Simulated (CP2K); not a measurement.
# BSiNH4O (SMILES NB1O[SiH2]1): GFN0-xTB

What is the energy difference between two shapes of BSiNH4O at GFN0-xTB? 

The results are computed with CP2K 2026.2.

3 further runs of the same task are left out: 1 that didn't finish, 2 set aside as unsound or not needed.

## Step 1: The structure to begin with

BSiNH4O has 8 atoms, charge 0, and is taken as a singlet. SMILES: `NB1O[SiH2]1`. Geometry: relaxed at GFN2-xTB.

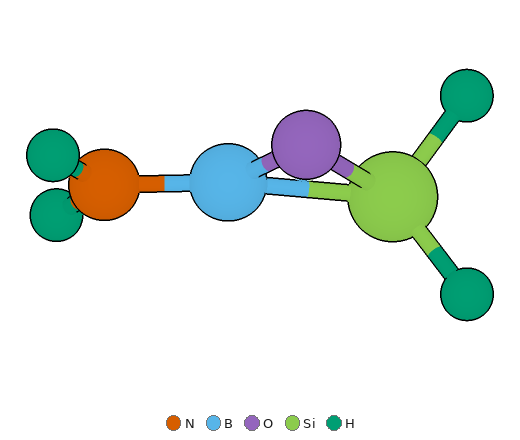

The structure, seen from a chosen angle (nitrogen orange, boron blue, oxygen purple, silicon green, hydrogen teal).

## Step 2: A single-point energy at GFN0-xTB

File mol.inp:

```
&global
  project mol
  run_type ENERGY
  print_level MEDIUM
&end
&force_eval
  method QS
  &dft
    charge 0
    multiplicity 1
    ! Quickstep
    &qs
      method XTB
      eps_default 1.0E-10
      &xtb
        gfn_type 0
        check_atomic_charges F
      &end
    &end
    &poisson
      periodic NONE
      poisson_solver ANALYTIC
    &end
    &scf
      scf_guess ATOMIC
      eps_scf 1.0E-06
      max_scf 150
      added_mos 8
      &diagonalization
        algorithm STANDARD
      &end
      &mixing
        method DIRECT_P_MIXING
        alpha 0.4
      &end
      &smear ON
        method FERMI_DIRAC
        electronic_temperature [K] 300
      &end
    &end
    ! extra output
    &print
      &moments
        periodic F
        reference COM
        max_moment 1
      &end
      &mo ON
        energies T
        occupation_numbers T
        ndigits 6
        &each
          qs_scf 0
        &end
        add_last NUMERIC
      &end
      &hirshfeld OFF
      &end
    &end
  &end
  &subsys
    ! box in angstrom
    &cell
      abc [angstrom] 10.7 12.9 10.4
      periodic NONE
    &end
    &coord
      SCALED T
      N    0.41324579   0.62549767   0.46837740
      B    0.45683738   0.52953023   0.50649663
      O    0.51335140   0.49609380   0.61662452
      Si   0.50030561   0.38889225   0.51479567
      H    0.37267570   0.64051705   0.38337548
      H    0.41994299   0.68814651   0.52570048
      H    0.62732430   0.35134496   0.49270817
      H    0.42602150   0.31185349   0.58377067
    &end
  &end
&end
```

Started as:

```
$ OMP_NUM_THREADS=1 cp2k.psmp -i mol.inp > mol.out 2>&1
```

Log:

```text
CP2K| version string:                                       CP2K version 2026.2
[...]
 GLOBAL| Method name                                                        CP2K
[...]
 GLOBAL| Run type                                                         ENERGY
[...]
                             - Atoms:                                          8
[...]
                             - Spherical basis functions:                     29
[...]
 Number of electrons:                                                         22
[...]
  Fermi energy:                                                -0.28447809866778
[...]
 TB_DIPOLE| Moment [Debye]         -1.86360657       1.37466867      -3.49984372
 TB_DIPOLE| Derivative [a.u.]       0.00000000       0.00000000       0.00000000
[...]
 ENERGY| Total FORCE_EVAL ( QS ) energy [hartree]            -11.530783057184115
[...]
```

It took 0.22 s on 1 thread of Arm Neoverse V2, shared host.

## Step 3: The distorted shape

File calc.inp:

```
&global
 project_name calc
 run_type ENERGY
 print_level MEDIUM
&end global
&force_eval
 method QS
 &dft
  &qs
   method XTB
   eps_default 1.0E-10
   &xtb
    gfn_type 0
    check_atomic_charges F
   &end xtb
  &end qs
  &poisson
   periodic NONE
   poisson_solver ANALYTIC
  &end poisson
  &scf
   scf_guess ATOMIC
   eps_scf 1.0E-06
   max_scf 150
   added_mos 8
   &diagonalization
    algorithm STANDARD
   &end diagonalization
   &mixing
    method DIRECT_P_MIXING
    alpha 0.4
   &end mixing
   &smear ON
    method FERMI_DIRAC
    electronic_temperature [K] 300
   &end smear
  &end scf
  # extra output
  &print
   &moments
    periodic F
    reference COM
    max_moment 1
   &end moments
   &mo ON
    energies T
    occupation_numbers T
    ndigits 6
    &each
     qs_scf 0
    &end each
    add_last NUMERIC
   &end mo
   &hirshfeld OFF
   &end hirshfeld
  &end print
 &end dft
 &subsys
  # vacuum box
  &cell
   abc 10.7 12.9 10.4
   periodic NONE
  &end cell
  &coord
   SCALED T
   N    0.41540318   0.62510326   0.46878351
   B    0.45642093   0.52841155   0.50970784
   O    0.51393327   0.49932938   0.61543764
   Si   0.49644925   0.39395977   0.51944361
   H    0.37443897   0.64142698   0.38456236
   H    0.41643224   0.68817287   0.52814726
   H    0.62556103   0.35093357   0.49466601
   H    0.42507589   0.31182713   0.58584188
  &end coord
 &end subsys
&end force_eval
```

Started as:

```
$ OMP_NUM_THREADS=1 cp2k.psmp -i calc.inp -o calc.out
```

Log:

```text
CP2K| version string:                                       CP2K version 2026.2
[...]
 GLOBAL| Method name                                                        CP2K
[...]
 GLOBAL| Run type                                                         ENERGY
[...]
                             - Atoms:                                          8
[...]
                             - Spherical basis functions:                     29
[...]
 Number of electrons:                                                         22
[...]
  Fermi energy:                                                -0.28362006957357
[...]
 TB_DIPOLE| Moment [Debye]         -1.94023900       1.52387634      -2.75503336
 TB_DIPOLE| Derivative [a.u.]       0.00000000       0.00000000       0.00000000
[...]
 ENERGY| Total FORCE_EVAL ( QS ) energy [hartree]            -11.522619043831925
[...]
```

Run time: 0.22 s. Hardware: 1 thread of Arm Neoverse V2, shared host.

## Step 4: Results

At GFN0-xTB:

| quantity | value |
| --- | --- |
| first shape: total energy | -11.53078 Eh |
| first shape: dipole moment (from atomic charges alone) | 4.20 D |
| first shape: HOMO energy | -9.77 eV |
| first shape: LUMO energy | -6.84 eV |
| first shape: HOMO–LUMO gap | 2.92 eV |
| first shape: dispersion energy | -4.63 kJ/mol |
| distorted shape: total energy | -11.52262 Eh |
| distorted shape: dipole moment (from atomic charges alone) | 3.70 D |
| distorted shape: HOMO energy | -9.83 eV |
| distorted shape: LUMO energy | -6.82 eV |
| distorted shape: HOMO–LUMO gap | 3.01 eV |
| distorted shape: dispersion energy | -4.62 kJ/mol |
| energy change with the atoms displaced | 0.222 eV |

What this shows: With the atoms displaced the energy rises by 0.22 eV (21.4 kJ/mol). The first shape isn't relaxed at this level, so the change isn't measured from a minimum. The dipole (first shape) comes from point charges on the atoms alone, without atomic dipoles, so it is partial. The dipole (distorted shape) comes from point charges on the atoms alone, without atomic dipoles, so it is partial.
